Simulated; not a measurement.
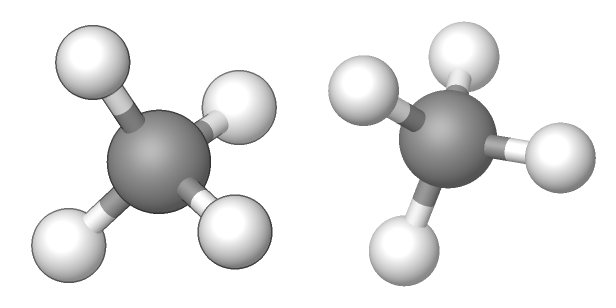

The same structure drawn twice, from different directions. Colours: carbon grey, hydrogen white.

The computed structure is the end point of a PBE0-D4/def2-TZVP optimisation.

Identify the structure.

Formula CH₄. The point group is Td. Coordination: 1 C tetrahedral.

More results for the same structure follow; atom numbers are the same in all pictures, views and colours differ.

**Thermal motion**

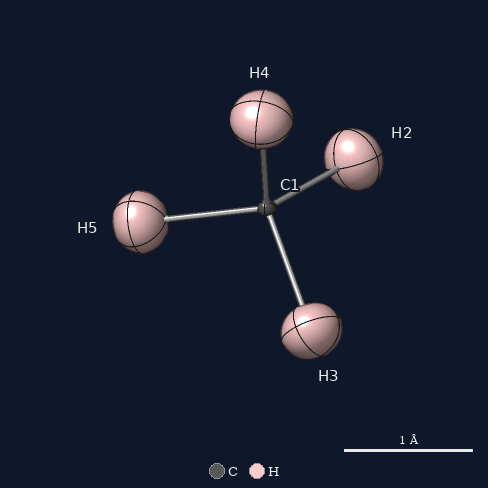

Displacement ellipsoids at the 50 % level, enlarged 2 times, from the internal vibrations of the free molecule (harmonic, no overall translation or rotation; no half-axis is drawn under 0.075 Å). Vibrations computed with RKS PBE0-D4/def2-TZVP. Temperature: 200 K.

Give the displacement parameters, one line for each set of equivalent atoms.

```json
{"atom": "C1", "U_eq (Å²)": "0.00021", "rms amplitudes (Å)": "0.014, 0.014, 0.014"}
{"atom": "H2, H3, H4, H5", "U_eq (Å²)": "0.0061", "rms amplitudes (Å)": "0.071, 0.081, 0.081"}
```

**Vibrations**

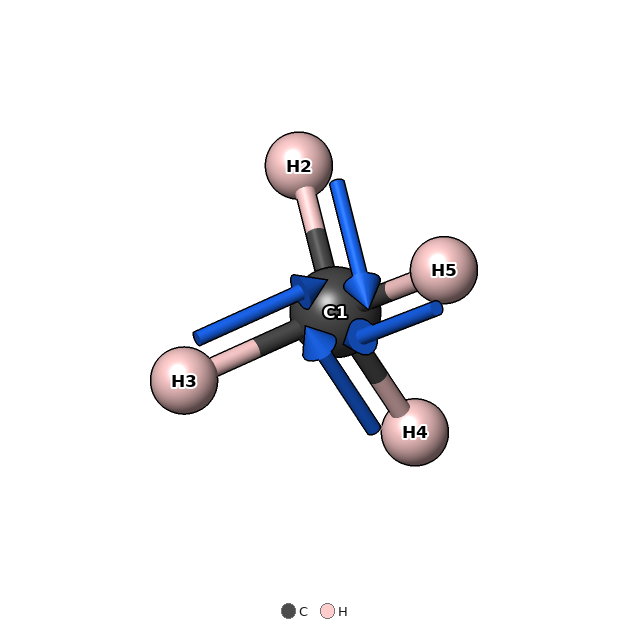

The arrows show one normal mode. Harmonic vibrations computed with RKS PBE0-D4/def2-TZVP at a stationary point of the same level.

> What kind of motion is it?

Mostly in-phase stretching of 4 C–H bonds.

> Estimate its harmonic wavenumber.

3047 cm⁻¹; it is mode 6 of 9 counted from the lowest.

**Charges**

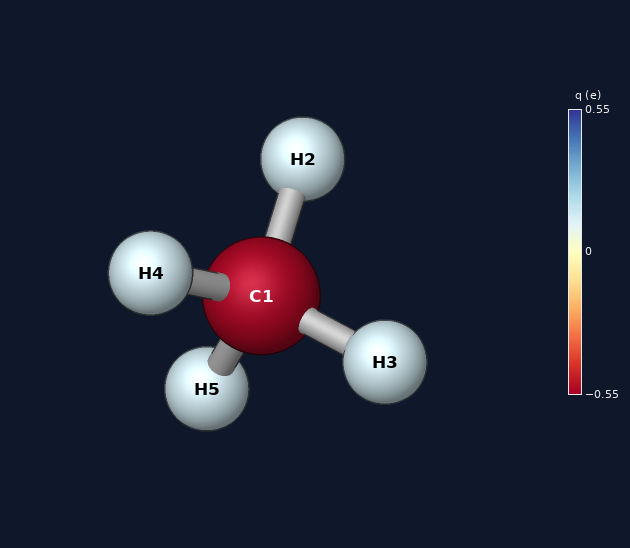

Atoms are coloured by their Mulliken charges. Level of theory: RKS PBE0-D4/def2-TZVP.

Give the Mulliken charges atom by atom.

```json
{"atom": "C1", "value (e)": "−0.53"}
{"atom": "H2", "value (e)": "0.13"}
{"atom": "H3", "value (e)": "0.13"}
{"atom": "H4", "value (e)": "0.13"}
{"atom": "H5", "value (e)": "0.13"}
```

Mulliken values depend strongly on the basis set and can even reverse the polarity of a bond.

Wall times with 5 atoms in the input: PBE0-D4/def2-TZVP relaxation, 0.75 s; PBE0-D4/def2-TZVP vibrational analysis, 2.3 s. They ran on 4 threads of Arm Neoverse V1. Launch command: `dft run in.yaml --threads 4 --pin off --events-out ev --progress --plain --max-ram 9574MiB`. This isn't a like-for-like benchmark. The hosts were shared, and the program was a development build.
